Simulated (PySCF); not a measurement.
# RuO4: NMR shieldings

Wanted: NMR shieldings for RuO4 (`[O]=[Ru](=[O])(=[O])=[O]`).

Programs: PySCF 2.14.0, with routines of our own; each step states its level. All values are computed. Atoms count from 0.

3 further runs of the same task are left out: 3 for a basis unfit for spin-orbit shieldings.

## Step 1: The starting structure

5 atoms, charge 0, multiplicity 1; geometry from: GFN2-xTB.

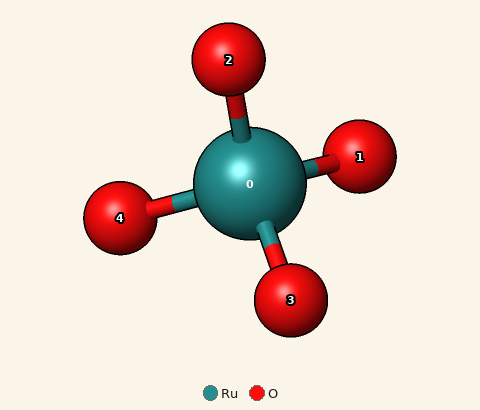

The starting geometry (ruthenium teal, oxygen red); sticks join atoms by distance alone.

## Step 2: NMR shieldings: PBE0/pcSseg-1 Ru:x2c-TZVPall-2c, spin-free

Job settings and geometry (Å):

```
{"job": {"xc": "PBE0", "basis": {"default": "pcSseg-1", "Ru": "x2c-TZVPall-2c"}, "rel": "sf", "kind": "hnmr"}, "charge": 0, "multiplicity": 1}
Ru     0.000040     0.000090     0.000170
O      0.009950    -0.016970     1.603950
O      1.508730     0.009700    -0.544120
O     -0.763100     1.312900    -0.516050
O     -0.755630    -1.305720    -0.543950
```

Level: PBE0/pcSseg-1 Ru:x2c-TZVPall-2c GIAO NMR shielding, spin-free X2C, Gaussian nuclei, gas phase.

On the command line:

```console
> OMP_NUM_THREADS=1 python heavy_run.py task.json out
```

This one command runs all jobs of the session in turn.

The program printed:

```text
spin-free SCF
coarse grid: 28808 points
cycle   1  E = -4827.2105126017  dE =  4.116e+00  |g| = 4.441e+00  |ddm| = 2.794e+00
cycle   2  E = -4810.4295676675  dE =  1.678e+01  |g| = 1.257e+01  |ddm| = 8.935e+00
cycle   3  E = -4827.3341634064  dE = -1.690e+01  |g| = 4.908e+00  |ddm| = 6.608e+00
cycle   4  E = -4827.6936704999  dE = -3.595e-01  |g| = 3.909e+00  |ddm| = 2.451e+00
cycle   5  E = -4830.4289383320  dE = -2.735e+00  |g| = 1.451e+00  |ddm| = 2.061e+00
cycle   6  E = -4830.6296316435  dE = -2.007e-01  |g| = 8.508e-01  |ddm| = 7.494e-01
cycle   7  E = -4830.7300242102  dE = -1.004e-01  |g| = 4.280e-01  |ddm| = 6.178e-01
cycle   8  E = -4830.7631676214  dE = -3.314e-02  |g| = 9.047e-02  |ddm| = 2.238e-01
cycle   9  E = -4830.7633628553  dE = -1.952e-04  |g| = 8.252e-02  |ddm| = 7.949e-02
cycle  10  E = -4830.7646432506  dE = -1.280e-03  |g| = 8.078e-03  |ddm| = 4.388e-02
cycle  11  E = -4830.7646535742  dE = -1.032e-05  |g| = 1.468e-03  |ddm| = 3.991e-03
cycle  12  E = -4830.7646540309  dE = -4.568e-07  |g| = 4.238e-04  |ddm| = 1.151e-03
final grid: 59056 points
cycle  13  E = -4830.7642695100  dE =  3.128e-07  |g| = 1.464e-03  |ddm| = 1.080e-03
cycle  14  E = -4830.7642641255  dE =  5.385e-06  |g| = 5.624e-03  |ddm| = 3.385e-03
cycle  15  E = -4830.7642698906  dE = -5.765e-06  |g| = 2.420e-04  |ddm| = 2.723e-03
cycle  16  E = -4830.7642698967  dE = -6.117e-09  |g| = 1.462e-04  |ddm| = 1.393e-04
cycle  17  E = -4830.7642698996  dE = -2.887e-09  |g| = 4.953e-06  |ddm| = 5.913e-05
converged SCF energy = -4830.7642698996
check of the scalar solution
cycle   1  E = -4830.7642698996  dE = -4.831e+03  |FDS-SDF| = 4.953e-06
cycle   2  E = -4830.7642698996  dE = -1.819e-11  |FDS-SDF| = 3.482e-06
converged, E = -4830.7642698996

Field gradients (au) and densities at the nuclei (bohr^-3)
atom        Vxx        Vyy        Vzz        centre      nuclear mean
  0 Ru    -0.0001    -0.0033     0.0035      98982.057      98670.276
  1 O     -0.2518    -0.2524     0.5041        283.238        283.238
  2 O     -0.2517    -0.2526     0.5043        283.238        283.238
  3 O     -0.2516    -0.2524     0.5040        283.238        283.238
  4 O     -0.2518    -0.2522     0.5040        283.238        283.238
without picture change
  0 Ru                           0.0037                    182575.281

Core orbital energies (eV)
atom   shell        mean    spread
  0 Ru 1s       -21993.062   0.000
  0 Ru 2s        -3190.027   0.000
  0 Ru 3s         -577.641   0.000
  0 Ru 4s          -89.274   0.000
  0 Ru 2p        -2857.278   0.000
  0 Ru 3p         -467.430   0.000
  0 Ru 4p          -58.112   0.000
  0 Ru 3d         -289.605   0.003

Shielding tensors (ppm)
atom      isotropic    diamagn.    paramagn.     s11        s22        s33       span
  0 Ru    -1666.88     4286.90    -5953.78   -1667.50   -1666.86   -1666.28       1.22
  1 O      -658.46      397.94    -1056.40    -946.53    -514.67    -514.19     432.34
  2 O      -658.34      397.93    -1056.28    -946.60    -514.51    -513.93     432.67
  3 O      -658.31      397.93    -1056.24    -946.55    -514.56    -513.82     432.73
  4 O      -658.19      397.93    -1056.12    -946.56    -514.13    -513.87     432.69
```

Run time: 24 s. Hardware: 1 thread of Arm Neoverse V2, shared host; peak memory 0.86 GiB.

## Step 3: NMR shieldings: PBE0/pcSseg-1 Ru:x2c-TZVPall-2c in water, spin-free

Job settings and geometry (Å):

```
{"job": {"xc": "PBE0", "basis": {"default": "pcSseg-1", "Ru": "x2c-TZVPall-2c"}, "rel": "sf", "solvent": "water", "kind": "hnmr"}, "charge": 0, "multiplicity": 1}
Ru     0.000040     0.000090     0.000170
O      0.009950    -0.016970     1.603950
O      1.508730     0.009700    -0.544120
O     -0.763100     1.312900    -0.516050
O     -0.755630    -1.305720    -0.543950
```

Level: PBE0/pcSseg-1 Ru:x2c-TZVPall-2c GIAO NMR shielding, spin-free X2C, Gaussian nuclei, IEF-PCM water.

The program printed:

```text
spin-free SCF
coarse grid: 28808 points
cycle   1  E = -4827.2810436083  dE =  4.045e+00  |g| = 4.397e+00  |ddm| = 2.794e+00
cycle   2  E = -4811.4762350255  dE =  1.580e+01  |g| = 1.230e+01  |ddm| = 8.332e+00
cycle   3  E = -4827.7005415355  dE = -1.622e+01  |g| = 4.657e+00  |ddm| = 6.000e+00
cycle   4  E = -4829.5439883984  dE = -1.843e+00  |g| = 2.694e+00  |ddm| = 1.917e+00
cycle   5  E = -4830.4068814523  dE = -8.629e-01  |g| = 1.495e+00  |ddm| = 1.553e+00
cycle   6  E = -4830.7614488020  dE = -3.546e-01  |g| = 2.046e-01  |ddm| = 6.336e-01
cycle   7  E = -4830.7404913464  dE =  2.096e-02  |g| = 3.868e-01  |ddm| = 2.775e-01
cycle   8  E = -4830.7685526607  dE = -2.806e-02  |g| = 2.744e-02  |ddm| = 2.011e-01
cycle   9  E = -4830.7686302956  dE = -7.763e-05  |g| = 1.621e-02  |ddm| = 1.605e-02
cycle  10  E = -4830.7686677189  dE = -3.742e-05  |g| = 7.213e-03  |ddm| = 1.036e-02
cycle  11  E = -4830.7686771416  dE = -9.423e-06  |g| = 7.926e-04  |ddm| = 4.018e-03
final grid: 59056 points
cycle  12  E = -4830.7682920494  dE =  7.505e-07  |g| = 2.316e-03  |ddm| = 1.637e-03
cycle  13  E = -4830.7682821520  dE =  9.897e-06  |g| = 7.858e-03  |ddm| = 4.787e-03
cycle  14  E = -4830.7682929982  dE = -1.085e-05  |g| = 1.938e-04  |ddm| = 3.711e-03
cycle  15  E = -4830.7682930024  dE = -4.210e-09  |g| = 9.895e-05  |ddm| = 1.205e-04
converged SCF energy = -4830.7682930024
check of the scalar solution
cycle   1  E = -4830.7682930024  dE = -4.831e+03  |FDS-SDF| = 9.895e-05
cycle   2  E = -4830.7682929963  dE =  6.016e-09  |FDS-SDF| = 2.375e-04
cycle   3  E = -4830.7682930039  dE = -7.566e-09  |FDS-SDF| = 8.740e-06
converged, E = -4830.7682930039

Field gradients (au) and densities at the nuclei (bohr^-3)
atom        Vxx        Vyy        Vzz        centre      nuclear mean
  0 Ru    -0.0001    -0.0034     0.0035      98982.068      98670.287
  1 O     -0.2555    -0.2561     0.5116        283.222        283.222
  2 O     -0.2555    -0.2561     0.5116        283.222        283.222
  3 O     -0.2553    -0.2560     0.5113        283.222        283.222
  4 O     -0.2555    -0.2559     0.5114        283.222        283.222
without picture change
  0 Ru                           0.0037                    182575.301

Core orbital energies (eV)
atom   shell        mean    spread
  0 Ru 1s       -21992.883   0.000
  0 Ru 2s        -3189.850   0.000
  0 Ru 3s         -577.459   0.000
  0 Ru 4s          -89.075   0.000
  0 Ru 2p        -2857.100   0.000
  0 Ru 3p         -467.248   0.000
  0 Ru 4p          -57.907   0.000
  0 Ru 3d         -289.423   0.003

Shielding tensors (ppm)
atom      isotropic    diamagn.    paramagn.     s11        s22        s33       span
  0 Ru    -1660.44     4286.35    -5946.79   -1661.04   -1660.43   -1659.85       1.19
  1 O      -659.06      398.42    -1057.48    -944.21    -516.72    -516.26     427.95
  2 O      -659.03      398.42    -1057.45    -944.41    -516.60    -516.09     428.32
  3 O      -659.12      398.42    -1057.53    -944.51    -516.78    -516.05     428.46
  4 O      -658.96      398.41    -1057.37    -944.47    -516.34    -516.06     428.42
```

Wall time 25 s (1 thread of Arm Neoverse V2, shared host); peak memory 0.87 GiB.

## Step 4: NMR shieldings: PBE0/pcSseg-1 Ru:x2c-TZVPall-2c in dichloromethane, spin-free

Job settings and geometry (Å):

```
{"job": {"xc": "PBE0", "basis": {"default": "pcSseg-1", "Ru": "x2c-TZVPall-2c"}, "rel": "sf", "solvent": "dichloromethane", "kind": "hnmr"}, "charge": 0, "multiplicity": 1}
Ru     0.000040     0.000090     0.000170
O      0.009950    -0.016970     1.603950
O      1.508730     0.009700    -0.544120
O     -0.763100     1.312900    -0.516050
O     -0.755630    -1.305720    -0.543950
```

Method: PBE0/pcSseg-1 Ru:x2c-TZVPall-2c GIAO NMR shielding, spin-free X2C, Gaussian nuclei, IEF-PCM dichloromethane.

The program printed:

```text
spin-free SCF
coarse grid: 28808 points
cycle   1  E = -4827.2702562659  dE =  4.056e+00  |g| = 4.404e+00  |ddm| = 2.794e+00
cycle   2  E = -4811.3277805857  dE =  1.594e+01  |g| = 1.234e+01  |ddm| = 8.412e+00
cycle   3  E = -4827.6596395832  dE = -1.633e+01  |g| = 4.687e+00  |ddm| = 6.079e+00
cycle   4  E = -4829.4461862330  dE = -1.787e+00  |g| = 2.793e+00  |ddm| = 1.952e+00
cycle   5  E = -4830.4032202889  dE = -9.570e-01  |g| = 1.503e+00  |ddm| = 1.589e+00
cycle   6  E = -4830.7576111021  dE = -3.544e-01  |g| = 2.434e-01  |ddm| = 6.412e-01
cycle   7  E = -4830.7312212436  dE =  2.639e-02  |g| = 4.416e-01  |ddm| = 3.252e-01
cycle   8  E = -4830.7679073755  dE = -3.669e-02  |g| = 2.800e-02  |ddm| = 2.281e-01
cycle   9  E = -4830.7679426890  dE = -3.531e-05  |g| = 2.296e-02  |ddm| = 1.967e-02
cycle  10  E = -4830.7680316708  dE = -8.898e-05  |g| = 6.483e-03  |ddm| = 1.342e-02
cycle  11  E = -4830.7680391208  dE = -7.450e-06  |g| = 8.521e-04  |ddm| = 3.719e-03
final grid: 59056 points
cycle  12  E = -4830.7676538205  dE =  9.768e-07  |g| = 2.579e-03  |ddm| = 1.784e-03
cycle  13  E = -4830.7676408660  dE =  1.295e-05  |g| = 8.905e-03  |ddm| = 5.468e-03
cycle  14  E = -4830.7676550125  dE = -1.415e-05  |g| = 2.229e-04  |ddm| = 4.257e-03
cycle  15  E = -4830.7676550167  dE = -4.193e-09  |g| = 1.545e-04  |ddm| = 1.436e-04
cycle  16  E = -4830.7676550201  dE = -3.452e-09  |g| = 1.322e-05  |ddm| = 6.385e-05
converged SCF energy = -4830.7676550201
check of the scalar solution
cycle   1  E = -4830.7676550202  dE = -4.831e+03  |FDS-SDF| = 1.322e-05
cycle   2  E = -4830.7676550202  dE =  3.274e-11  |FDS-SDF| = 2.491e-05
converged, E = -4830.7676550202

Field gradients (au) and densities at the nuclei (bohr^-3)
atom        Vxx        Vyy        Vzz        centre      nuclear mean
  0 Ru    -0.0001    -0.0034     0.0035      98982.066      98670.286
  1 O     -0.2549    -0.2555     0.5104        283.225        283.224
  2 O     -0.2549    -0.2556     0.5104        283.225        283.224
  3 O     -0.2547    -0.2554     0.5101        283.225        283.224
  4 O     -0.2549    -0.2553     0.5102        283.225        283.224
without picture change
  0 Ru                           0.0037                    182575.298

Core orbital energies (eV)
atom   shell        mean    spread
  0 Ru 1s       -21992.904   0.000
  0 Ru 2s        -3189.870   0.000
  0 Ru 3s         -577.480   0.000
  0 Ru 4s          -89.099   0.000
  0 Ru 2p        -2857.121   0.000
  0 Ru 3p         -467.269   0.000
  0 Ru 4p          -57.932   0.000
  0 Ru 3d         -289.445   0.003

Shielding tensors (ppm)
atom      isotropic    diamagn.    paramagn.     s11        s22        s33       span
  0 Ru    -1661.45     4286.44    -5947.88   -1662.05   -1661.43   -1660.86       1.19
  1 O      -658.96      398.34    -1057.30    -944.55    -516.40    -515.93     428.62
  2 O      -658.92      398.34    -1057.26    -944.73    -516.28    -515.75     428.98
  3 O      -659.00      398.34    -1057.34    -944.83    -516.45    -515.72     429.11
  4 O      -658.83      398.34    -1057.17    -944.78    -515.99    -515.72     429.06
```

Run time: 24 s. Hardware: 1 thread of Arm Neoverse V2, shared host; peak memory 0.87 GiB.

## Step 5: Shieldings side by side

| run | Ru0 | O3 | O4 | O2 | O1 | time |
| --- | --- | --- | --- | --- | --- | --- |
| step 2, PBE0/pcSseg-1 Ru:x2c-TZVPall-2c, spin-free | -1666.9 | -658.3 | -658.2 | -658.3 | -658.5 | 24 s |
| step 3, PBE0/pcSseg-1 Ru:x2c-TZVPall-2c in water, spin-free | -1660.4 | -659.1 | -659.0 | -659.0 | -659.1 | 25 s |
| step 4, PBE0/pcSseg-1 Ru:x2c-TZVPall-2c in dichloromethane, spin-free | -1661.4 | -659.0 | -658.8 | -658.9 | -659.0 | 24 s |

## Step 6: Results

```
                                                                          quantity                                                        value
                   shieldings (step 2, PBE0/pcSseg-1 Ru:x2c-TZVPall-2c, spin-free)  Ru0 -1666.9, O1 -658.5, O2 -658.3, O3 -658.3, O4 -658.2 ppm
          shieldings (step 3, PBE0/pcSseg-1 Ru:x2c-TZVPall-2c in water, spin-free)  Ru0 -1660.4, O1 -659.1, O2 -659.0, O3 -659.1, O4 -659.0 ppm
shieldings (step 4, PBE0/pcSseg-1 Ru:x2c-TZVPall-2c in dichloromethane, spin-free)  Ru0 -1661.4, O1 -659.0, O2 -658.9, O3 -659.0, O4 -658.8 ppm
```

What this shows: Ru0 moves most between the runs, by 6 ppm; the labels say what changes from run to run. No run holds spin-orbit coupling, which is large for shieldings at and beside heavy atoms. The geometry comes from tight binding, which is rough for metal atoms, and these values hang on it.
